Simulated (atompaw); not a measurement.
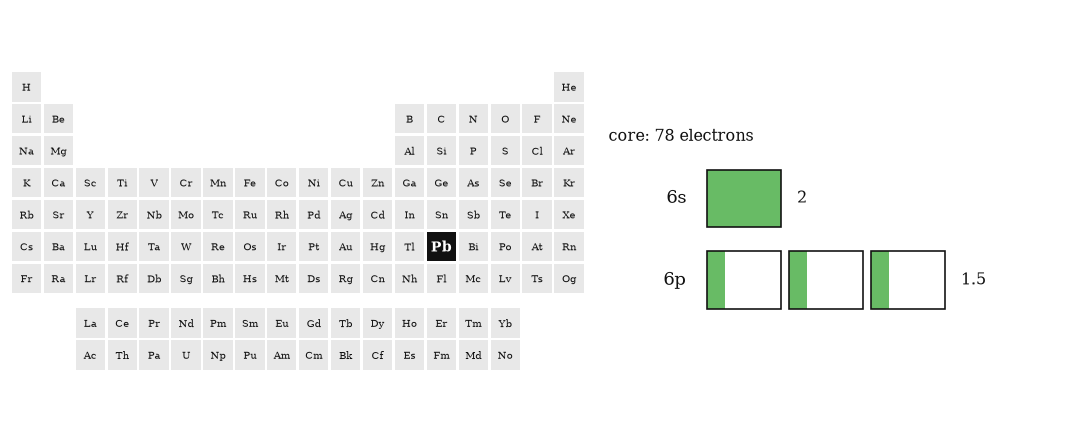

**Figure 1.** Left, the place of lead in the periodic table; right, the valence shells of the reference configuration: a box for each of the 2l + 1 orbitals, shaded by the share of the shell that is filled, with the electron count at the right.

**Pseudopotential generation for Pb**

System: lead (Pb, Z = 82), core [Xe] 4f14 5d10, reference valence 6s2 6p1.5 (an ion of charge +0.5), valence charge 4.
Method: PAW (atompaw) potential, PBE, scalar-relativistic, made with atompaw 4.2.0.5.

### Input file
```
Pb 82
GGA-PBE scalarrelativistic loggrid 2001 logderivrange -3 5 201
6 6 5 4 0 0
6 1 1.5
0 0 0
c
c
c
c
c
v
c
c
c
c
v
c
c
c
c
1
2.05 1.60 1.60 1.90
y
1.5
n
y
2.9
n
custom rrkj gramschmidtortho besselshape
2 0.5 troulliermartins
1.95
2.05
2.05
2.05
```

The lines that ask for output files, and the closing END, are left off the end of the input.

Hardware: 1 CPU thread, shared host.

Launched with:
```bash
atompaw < Pb.input > Pb.log
```

### Output
```
 Completed calculations for Pb (AE)

 Exchange-correlation type: GGA, Perdew-Burke-Ernzerhof

 Radial integration grid is logarithmic
 r0 =   8.3947254E-05 h =   6.8836748E-03   n =      2001 rmax =   8.0000000E+01

 Scalar relativistic calculation

 AEatom converged in  37 iterations
   nz     =  82.00
   delta  =       1.370254289910E-15

 All Electron Orbital energies:
  n  l      occupancy      energy
  1  0      2.0000000E+00 -6.4783382E+03
  2  0      2.0000000E+00 -1.1589256E+03
  3  0      2.0000000E+00 -2.7840660E+02
  4  0      2.0000000E+00 -6.3241149E+01
  5  0      2.0000000E+00 -1.0863560E+01
  6  0      2.0000000E+00 -1.1372863E+00
  2  1      6.0000000E+00 -9.9391318E+02
  3  1      6.0000000E+00 -2.3110383E+02
  4  1      6.0000000E+00 -4.7743196E+01
  5  1      6.0000000E+00 -6.5767913E+00
  6  1      1.5000000E+00 -4.7994062E-01
  3  2      1.0000000E+01 -1.8291740E+02
  4  2      1.0000000E+01 -2.9821248E+01
  5  2      1.0000000E+01 -1.8238228E+00
  4  3      1.4000000E+01 -1.0035338E+01

 Total energy
   Total                    :   -41763.63367111752450

 ---
 Completed calculations for Pb (SC)

 Exchange-correlation type: GGA, Perdew-Burke-Ernzerhof

 Radial integration grid is logarithmic
 r0 =   8.3947254E-05 h =   6.8836748E-03   n =      2001 rmax =   8.0000000E+01

 Scalar relativistic calculation

 SCatom converged in   2 iterations
   nz     =  82.00
   delta  =       3.712302370847E-17

 Valence Electron Orbital energies:
  n  l      occupancy      energy
   6  0      2.0000000E+00 -1.1372863E+00
   6  1      1.5000000E+00 -4.7994062E-01

 Total energy
   Total                    :   -41763.63367111441039
   Valence                  :     -776.56615064019240

 PAW parameters:
       lmax =            1
         rc =    2.0541699132602007
        irc =         1469
   rc_shape =    1.6032744132057286
    rc_vloc =    1.6032744132057286
    rc_core =    1.9043641891767058

In poisson q = 0.99999999514069837
Self energy for L=0 hat density 1.2127957788671901
hatden charge 0.99999999514069837
Vloc: Norm-conserving Troullier-Martins with l= 2;e= 5.0000E-01
In troullier -- matching parameters 0.99695461613015157 -5.5920214820367748 -282.66251687054086 -78213.651171275895 -43748523.816025130 -36705330283.653740
Error in EvaluateTP -- no convergence
```

### What the run reported

| quantity | value |
| --- | --- |
| outcome | ended with an error |
| wall time | 25 s |

### Diagnosis

The generator stopped with the message “atompaw: Error in EvaluateTP -- no convergence”.
